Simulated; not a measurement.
## Geometry relaxation, with input and output: AlGaAsN (part 1 of 2)

System: AlGaAsN (4 atoms in the cell).
Method: DFT PBEsol, scalar-relativistic, plane waves, PAW, no spin polarisation.

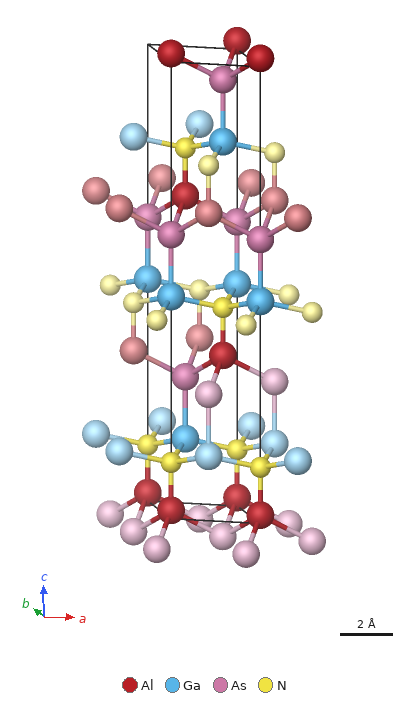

Figure 1. The input geometry (ball-and-stick view of the cell 3 times as large as that of the calculation, set on its symmetry axes, seen slightly off an axis; neighbours outside the cell are drawn fainter). An atom can appear more than once, as a periodic image.

Input file:
```yaml
crystal:
  lattice:
    - [1.7843706475, 1.0302068737, 5.9815665571]
    - [-1.7843706475, 1.0302068737, 5.9815665571]
    - [0.0, -2.0604137473, 5.9815665571]
  atoms:
    - { symbol: Al, position: [-0.0184902492, -0.0184902492, -0.0184902492] }
    - { symbol: Ga, position: [0.5135512454, 0.5135512454, 0.5135512454] }
    - { symbol: As, position: [0.3780782297, 0.3780782297, 0.3780782297] }
    - { symbol: "N", position: [0.8768597741, 0.8768597741, 0.8768597741] }
basis:
  ecutwfc: 420
kpoints:
  mp_grid: { grid: [12, 12, 12] }
hamiltonian:
  xc: pbesol
scf:
  occupations: { method: gaussian, width: 0.1 }
output:
  forces: true
  stress: true
  eigenvalues: true
  write_density: true
  write_potential: true
  elf: true
  volumetric_format: npy
relax:
  adjacent_minimum: "off"
  f_tol: 0.005
  max_steps: 80
  cell: { stress_tol: 0.05 }
```

Launch command:
```bash
dft run input.yaml --threads 2 --pin off --max-ram 6144MiB --backend cpu --events-out ev --progress --plain --runs-dir out
```

The program's output:
```
basis.fft_grid_basis auto: the FFT boxes are laid along the combinations [[1, -1, 0], [0, 1, 0], [0, -1, 1]] of the cell's own vectors, 3.569, 6.326 and 3.569 Å long. The dense box has 24×45×24 points. Along the cell's own vectors, as sized, it would have 45×45×45, 3.52 times as many. Of the 6 symmetry operations that the crystal satisfies within crystal.symmetry.tolerance (time reversal apart; of a slab, those that keep its plane) the dense box along the cell's own vectors carries 6, and the one as laid loses 4 of those. basis.fft_grid_basis: typed keeps the cell's own vectors: state it where this run's energies or levels are differenced outside the engine with another run's, or held beside a run that keeps those vectors. Those combinations have planes normal to reciprocal vector 3, as the cell's own vectors have. Each planar average written beside output.write_density, output.write_potential has a row for each plane of the box: 24. The volumetric files lie along those combinations, not along the cell's own vectors: a cube or XSF file states them, and fields.json those of NumPy files.
Engine: dft, x86_64-unknown-linux-gnu
Pseudopotentials: kind: paw
Pseudopotential: Al, paw, valence charge 3, recommended cutoff 420 eV (normal), Al.paw
Pseudopotential: Ga, paw, valence charge 13, recommended cutoff 420 eV (normal), Ga.paw
Pseudopotential: As, paw, valence charge 15, recommended cutoff 420 eV (normal), As.paw
Pseudopotential: N, paw, valence charge 5, recommended cutoff 420 eV (normal), N.paw
Functional definition: PBEsol
  exchange = pbesol_x
  correlation = pbesol_c
Crystal: 4 atoms, lattice volume = 65.974 Å³
Basis set: ecut = 420 eV, 1267 PW (Γ), FFT grids on a1−a2, a2, −a2+a3, exchange–correlation on 48×90×48 points (8 copies of the dense FFT grid, shifted against one another)
Bands: 22, of which v1, the nominal top of the filled ones, is band 18 counted from 1 (17 counted from 0)
Symmetry: 6 space group operations
Space group: R3m (ITA 160), of the structure as read, at distance tolerance 4.0e-5 Å
k-points: 189 of 1728 (time reversal used)
Non-local potential: Al, projectors of the file, l = 0: 2, l = 1: 2, l = 2: 1
Non-local potential: Ga, projectors of the file, l = 0: 2, l = 1: 2, l = 2: 3, l = 3: 1
Non-local potential: As, projectors of the file, l = 0: 2, l = 1: 2, l = 2: 3, l = 3: 1
Non-local potential: N, projectors of the file, l = 0: 2, l = 1: 2, l = 2: 1
PAW form: soft (Blöchl's): semilocal exchange-correlation on the pseudo side does not see the compensation charge
PAW frozen core: Al, regenerated for the run's functional, and the local potential with it (the file was generated under x = pbe(κ = 0.804, μ = 0.2195149727645171), c = pbe(β = 0.06672455060314922))
PAW frozen core: Ga, regenerated for the run's functional, and the local potential with it (the file was generated under x = pbe(κ = 0.804, μ = 0.2195149727645171), c = pbe(β = 0.06672455060314922))
PAW frozen core: As, regenerated for the run's functional, and the local potential with it (the file was generated under x = pbe(κ = 0.804, μ = 0.2195149727645171), c = pbe(β = 0.06672455060314922))
PAW frozen core: N, regenerated for the run's functional, and the local potential with it (the file was generated under x = pbe(κ = 0.804, μ = 0.2195149727645171), c = pbe(β = 0.06672455060314922))
PAW one-centre angular grid: Al, 110 points (default); XC on 64 Gauss nodes
PAW one-centre angular grid: Ga, 590 points (default); XC on 64 Gauss nodes
PAW one-centre angular grid: As, 590 points (default); XC on 64 Gauss nodes
PAW one-centre angular grid: N, 110 points (default); XC on 64 Gauss nodes
Initial density: superposition of atomic densities (neutral atoms: chi_scale 0, normalization atom), corrected by the library's trained network
Initial wavefunctions: pseudopotential atomic-orbital guess
Functional: x = pbesol(κ = 0.804, μ = 0.12345679012345678), c = pbesol(β = 0.046)
SCF iter   1: F=—  HF=-9460.244044 eV  |F-HF|=—  |Δ(HF+E_count)|=         —  Δρ=9.92e-3  dr2=8.28e-2  ethr=1.77e-3  ⟨swp⟩=5.4  Hψ=20198  notcnv=0
preconditioner: auto → Kerker (q_TF=auto, 2.466 Å⁻¹)  [metal: Δε(μ)=0.044 eV  Ē_g=13.166 eV  σ=0.100 eV  W_gap=0.24  n_scr=16 (ndim 8)  ℏωp=23.3 eV  f_vac=0.005  D(μ)=0.42/eV (n_scr^D=2)]
SCF iter   2: F=—  HF=-9460.226609 eV  |F-HF|=—  |Δ(HF+E_count)|=   1.74e-2  Δρ=1.97e-3  dr2=2.24e-3  ethr=2.30e-4  ⟨swp⟩=2.0  Hψ=6944  notcnv=0
SCF iter   3: F=—  HF=-9460.226383 eV  |F-HF|=—  |Δ(HF+E_count)|=   2.25e-4  Δρ=1.15e-3  dr2=1.04e-3  ethr=6.23e-6  ⟨swp⟩=1.0  Hψ=4160  notcnv=0
SCF iter   4: F=—  HF=-9460.226224 eV  |F-HF|=—  |Δ(HF+E_count)|=   1.59e-4  Δρ=2.52e-4  dr2=8.97e-5  ethr=2.89e-6  ⟨swp⟩=2.1  Hψ=5388  notcnv=0
SCF iter   5: F=—  HF=-9460.226224 eV  |F-HF|=—  |Δ(HF+E_count)|=   6.80e-8  Δρ=1.62e-4  dr2=2.79e-5  ethr=2.49e-7  ⟨swp⟩=2.0  Hψ=7450  notcnv=0
SCF iter   6: F=—  HF=-9460.226224 eV  |F-HF|=—  |Δ(HF+E_count)|=   5.63e-7  Δρ=5.13e-5  dr2=3.18e-6  ethr=7.75e-8  ⟨swp⟩=2.0  Hψ=6601  notcnv=0
SCF iter   7: F=—  HF=-9460.226222 eV  |F-HF|=—  |Δ(HF+E_count)|=   1.24e-6  Δρ=2.44e-5  dr2=8.24e-7  ethr=8.84e-9  ⟨swp⟩=2.0  Hψ=7328  notcnv=0
SCF iter   8: F=—  HF=-9460.226222 eV  |F-HF|=—  |Δ(HF+E_count)|=   9.83e-8  Δρ=8.46e-6  dr2=1.82e-7  ethr=2.29e-9  ⟨swp⟩=2.8  Hψ=7596  notcnv=0
SCF iter   9: F=-9460.226222 eV  HF=-9460.226222 eV  |F-HF|=8.85e-9  |Δ(HF+E_count)|=   3.20e-8  Δρ=3.44e-6  dr2=2.39e-8  ethr=2.78e-10  ⟨swp⟩=7.6  Hψ=23398  notcnv=0
SCF 1 converged in 9 iterations: F = -9460.226222 eV  dr2 = 2.39e-8
  greatest PAW one-centre occupation: 0.999 electrons in one spin orbital (limit 2), on the As atom at site 2 (counted from 0), in its partial waves of l = 2
relax step   1: F+E_penalty+E_count = -9460.22622230 eV  Δ(F+E_penalty+E_count) = +0.000e0 eV  max|allowed force component| = 4.350e-2 eV/Å  Δτ_max = 0.0000 Å  P = -0.230 GPa  Ω = 65.974 Å³  (9 SCF iters, dr2 threshold 1.00e-7 eV, accepted)
Crystal: 4 atoms, lattice volume = 65.880 Å³
Initial density: handed on by an earlier stage of this run
Initial wavefunctions: those handed on with the density
iter 1 solved again at ethr=1.72e-7 eV; its pass at ethr=3.10e-3 eV (dr2=6.20e-5 eV) is discarded
SCF iter   1: F=—  HF=-9460.226523 eV  |F-HF|=—  |Δ(HF+E_count)|=         —  Δρ=4.65e-4  dr2=6.49e-5  ethr=1.72e-7  ⟨swp⟩=3.0  Hψ=21258  notcnv=0
preconditioner: auto → Kerker (q_TF=auto, 2.467 Å⁻¹)  [metal: Δε(μ)=0.059 eV  Ē_g=13.211 eV  σ=0.100 eV  W_gap=0.31  n_scr=16 (ndim 8)  ℏωp=23.3 eV  f_vac=0.004  D(μ)=0.32/eV (n_scr^D=0)]
SCF iter   2: F=—  HF=-9460.226536 eV  |F-HF|=—  |Δ(HF+E_count)|=   1.33e-5  Δρ=2.39e-4  dr2=2.08e-5  ethr=1.72e-7  ⟨swp⟩=1.0  Hψ=4158  notcnv=0
SCF iter   3: F=—  HF=-9460.226532 eV  |F-HF|=—  |Δ(HF+E_count)|=   4.34e-6  Δρ=3.36e-5  dr2=1.45e-6  ethr=5.79e-8  ⟨swp⟩=2.8  Hψ=7963  notcnv=0
SCF iter   4: F=—  HF=-9460.226531 eV  |F-HF|=—  |Δ(HF+E_count)|=   3.57e-7  Δρ=1.90e-5  dr2=3.41e-7  ethr=4.02e-9  ⟨swp⟩=2.0  Hψ=7537  notcnv=0
SCF iter   5: F=-9460.226531 eV  HF=-9460.226531 eV  |F-HF|=2.49e-8  |Δ(HF+E_count)|=   4.59e-8  Δρ=6.50e-6  dr2=5.15e-8  ethr=4.86e-10  ⟨swp⟩=7.6  Hψ=25547  notcnv=0
SCF 2 converged in 5 iterations: F = -9460.226531 eV  dr2 = 5.15e-8
relax step   2: F+E_penalty+E_count = -9460.22653125 eV  Δ(F+E_penalty+E_count) = -3.089e-4 eV  max|allowed force component| = 7.450e-3 eV/Å  Δτ_max = 0.0032 Å  P = -0.057 GPa  Ω = 65.880 Å³  energy of the carried Pulay correction = +1.090e-4 eV  (5 SCF iters, dr2 threshold 1.75e-7 eV, accepted)
Crystal: 4 atoms, lattice volume = 65.850 Å³
iter 1 solved again at ethr=1.03e-8 eV; its pass at ethr=3.10e-3 eV (dr2=3.69e-6 eV) is discarded
SCF iter   1: F=—  HF=-9460.226559 eV  |F-HF|=—  |Δ(HF+E_count)|=         —  Δρ=1.02e-4  dr2=4.28e-6  ethr=1.03e-8  ⟨swp⟩=2.0  Hψ=21729  notcnv=0
preconditioner: auto → Kerker (q_TF=auto, 2.467 Å⁻¹)  [metal: Δε(μ)=0.059 eV  Ē_g=13.213 eV  σ=0.100 eV  W_gap=0.31  n_scr=16 (ndim 8)  ℏωp=23.3 eV  f_vac=0.004  D(μ)=0.32/eV (n_scr^D=0)]
SCF iter   2: F=—  HF=-9460.226585 eV  |F-HF|=—  |Δ(HF+E_count)|=   2.62e-5  Δρ=5.50e-5  dr2=1.75e-6  ethr=1.03e-8  ⟨swp⟩=1.0  Hψ=4158  notcnv=0
SCF iter   3: F=—  HF=-9460.226585 eV  |F-HF|=—  |Δ(HF+E_count)|=   3.88e-7  Δρ=1.05e-5  dr2=1.93e-7  ethr=4.85e-9  ⟨swp⟩=2.8  Hψ=7653  notcnv=0
SCF iter   4: F=—  HF=-9460.226585 eV  |F-HF|=—  |Δ(HF+E_count)|=   4.13e-8  Δρ=5.56e-6  dr2=5.35e-8  ethr=5.36e-10  ⟨swp⟩=2.0  Hψ=7536  notcnv=0
SCF iter   5: F=-9460.226585 eV  HF=-9460.226585 eV  |F-HF|=4.19e-9  |Δ(HF+E_count)|=   1.02e-8  Δρ=2.15e-6  dr2=8.61e-9  ethr=8.99e-11  ⟨swp⟩=7.0  Hψ=22837  notcnv=0
SCF 3 converged in 5 iterations: F = -9460.226585 eV  dr2 = 8.61e-9
relax step   3: F+E_penalty+E_count = -9460.22658498 eV  Δ(F+E_penalty+E_count) = -5.373e-5 eV  max|allowed force component| = 1.808e-3 eV/Å  Δτ_max = 0.0007 Å  P = -0.005 GPa  Ω = 65.850 Å³  energy of the carried Pulay correction = +1.433e-4 eV  (5 SCF iters, dr2 threshold 3.24e-8 eV, accepted)
Initial wavefunctions: pseudopotential atomic-orbital guess (no wavefunctions were taken with the density)
iter 1 solved again at ethr=2.37e-8 eV; its pass at ethr=3.10e-3 eV (dr2=8.52e-6 eV) is discarded
SCF iter   1: F=—  HF=-9460.226414 eV  |F-HF|=—  |Δ(HF+E_count)|=         —  Δρ=7.28e-6  dr2=1.76e-8  ethr=2.37e-8  ⟨swp⟩=2.9  Hψ=29990  notcnv=0
preconditioner: auto → Kerker (q_TF=auto, 2.467 Å⁻¹)  [metal: Δε(μ)=0.060 eV  Ē_g=13.213 eV  σ=0.100 eV  W_gap=0.31  n_scr=16 (ndim 8)  ℏωp=23.3 eV  f_vac=0.004  D(μ)=0.32/eV (n_scr^D=0)]
SCF iter   2: F=—  HF=-9460.226440 eV  |F-HF|=—  |Δ(HF+E_count)|=   2.61e-5  Δρ=3.92e-6  dr2=6.88e-9  ethr=4.88e-11  ⟨swp⟩=2.3  Hψ=7655  notcnv=0
SCF iter   3: F=—  HF=-9460.226440 eV  |F-HF|=—  |Δ(HF+E_count)|=   1.69e-9  Δρ=1.94e-6  dr2=3.34e-9  ethr=1.91e-11  ⟨swp⟩=1.0  Hψ=4158  notcnv=0
SCF iter   4: F=—  HF=-9460.226440 eV  |F-HF|=—  |Δ(HF+E_count)|=  1.42e-10  Δρ=5.83e-7  dr2=7.22e-10  ethr=9.28e-12  ⟨swp⟩=2.8  Hψ=6745  notcnv=0
SCF iter   5: F=—  HF=-9460.226440 eV  |F-HF|=—  |Δ(HF+E_count)|=  6.73e-11  Δρ=4.42e-7  dr2=2.35e-10  ethr=2.01e-12  ⟨swp⟩=2.0  Hψ=5580  notcnv=0
SCF iter   6: F=-9460.226440 eV  HF=-9460.226440 eV  |F-HF|=1.82e-11  |Δ(HF+E_count)|=  7.09e-11  Δρ=1.09e-7  dr2=2.41e-11  ethr=1.00e-12  ⟨swp⟩=4.4  Hψ=21491  notcnv=0
SCF 4 converged in 6 iterations: F = -9460.226440 eV  dr2 = 2.41e-11
relax step   4: F+E_penalty+E_count = -9460.22643978 eV  Δ(F+E_penalty+E_count) = +1.452e-4 eV  max|allowed force component| = 1.743e-3 eV/Å  Δτ_max = 0.0000 Å  P = -0.008 GPa  Ω = 65.850 Å³  stress off target by 1.72e-2 GPa  SCF on the basis re-selected at this cell (its energy is not comparable with the rows above)  (6 SCF iters)
```

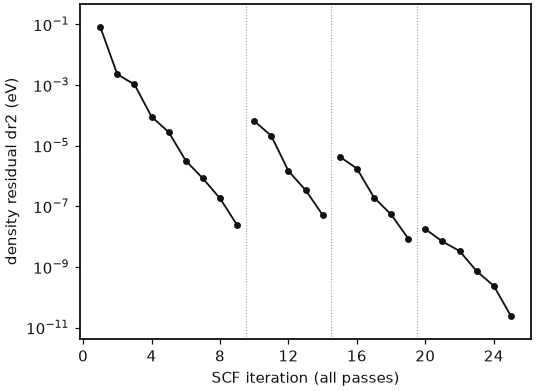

Figure 2. Convergence of the self-consistent field: density residual dr2 against the SCF iteration. The dotted lines part the SCF passes of the relaxation: geometry steps, rejected trials and re-solves on a re-selected basis. The passes take 9, 5, 5 and 6 iterations.

Run time: the PBEsol cell relaxation behind this (4 atoms in its input) took 40 s of wall time on 2 threads of Intel Xeon Platinum 8488C (Sapphire Rapids), with a peak memory of 0.68 GiB. The host was shared with other jobs. The program was a development build.
